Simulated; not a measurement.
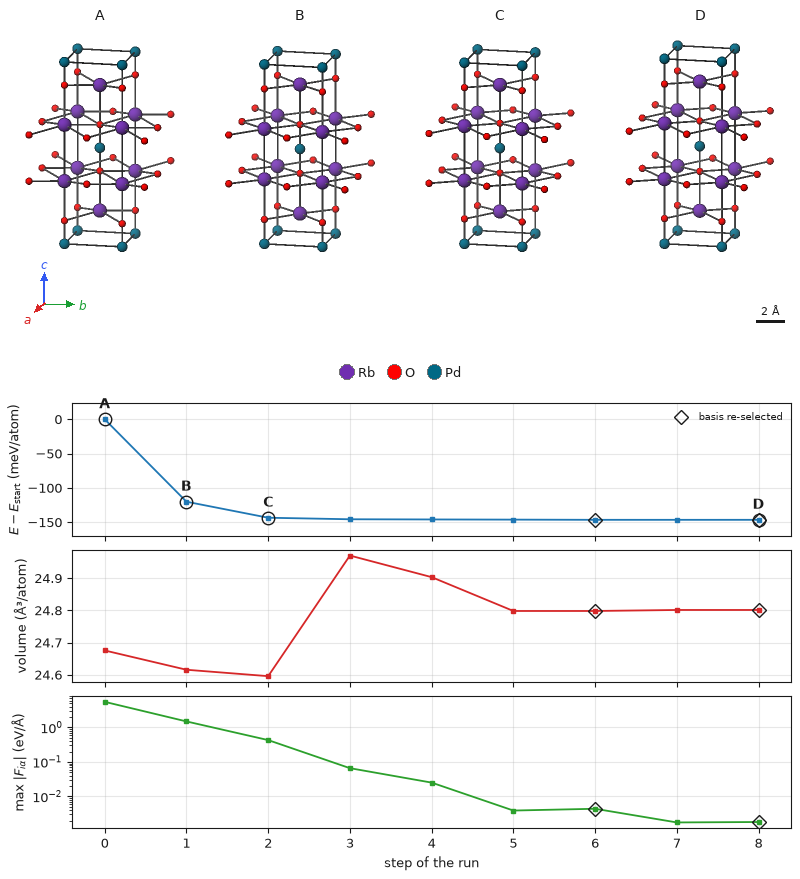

Frames of a relaxation of a crystal of Rb$_{2}$PdO$_{2}$ (a generated structure, set up in I4/mmm), marked on the history of the run. The picture is a ball-and-stick view of the conventional cell (2 times the calculation's cell), seen slightly off an axis. Lengths and directions refer to the drawn axes.

Theory: DFT, PAW plane waves, PBE.

Input file:
```yaml
crystal:
  lattice:
    - [0.0, 4.276269, 0.0]
    - [4.276269, 0.0, 0.0]
    - [2.138135, 2.138135, -6.74698]
  atoms:
    - { symbol: Rb, position: [0.3451, 0.3451, 0.3098] }
    - { symbol: Rb, position: [0.6549, 0.6549, 0.6902] }
    - { symbol: O, position: [0.1273, 0.1273, 0.7454] }
    - { symbol: O, position: [0.8727, 0.8727, 0.2546] }
    - { symbol: Pd, position: [0.0, 0.0, 0.0] }
  symmetry: { tolerance: 0.0003 }
kpoints:
  mp_grid: { grid: [5, 5, 5], shift: [0, 0, 0] }
magnetization:
  spin_polarized: false
scf:
  occupations: { method: fermi_dirac }
hamiltonian:
  pseudopotentials: { kind: paw }
  xc: pbe
basis:
  ecutwfc: 420
output:
  forces: true
  stress: true
  eigenvalues: true
relax:
  max_steps: 40
  cell: {}
```

Command:
```bash
dft run input.yaml --threads 1 --pin off --max-ram 2560MiB --backend cpu --events-out ev --progress --plain --runs-dir out
```

**What happens along the run?**

The largest moves relative to the cell, 0.12 Å, are those of O3 and O4. O3 goes along +c. Largest moves by element: O 0.12 Å, Rb 0.06 Å. Pd stays in place. Cell: a = b 4.276 → 4.251 Å (−0.6 %), c 13.494 → 13.723 Å (+1.7 %). Volume +0.5 %. Near-neighbour distances that change, for instance: O3–Pd5 1.718 → 1.870 Å, Rb1–O4 3.047 → 3.013 Å, Rb1–O3 2.939 → 2.922 Å. Bond angles that change, for instance: O3–Rb2–O3 166.0° → 172.4°, Rb1–O4–Rb1 166.0° → 172.4°, O3–Rb2–O4 97.0° → 93.8°. The space group stays I4/mmm (No. 139). Over 6 accepted moves (8 points after the start) the energy falls by 146 meV per atom. The largest force component goes from 5.5 to 0.0018 eV/Å. Pressure: 7.76 GPa at the start and 0.01 GPa at the end. At 2 points the geometry stayed and the basis and grid were re-selected for the new cell (energy shift of 0.3 meV per atom at most each time). Energy changes below include the shifts from bases selected anew. From step 0 to 1: Rb atoms move most (0.19 Å), volume −0.2 %, energy −120 meV per atom. From step 1 to 2: Rb atoms move most (0.14 Å), energy −23.3 meV per atom. From step 2 to 8: O atoms move most (0.02 Å), volume +0.8 %, energy −3.0 meV per atom.

Run time: the run behind this (5 atoms in its input) took 33 s on one thread (processor not recorded). The program was a development build.
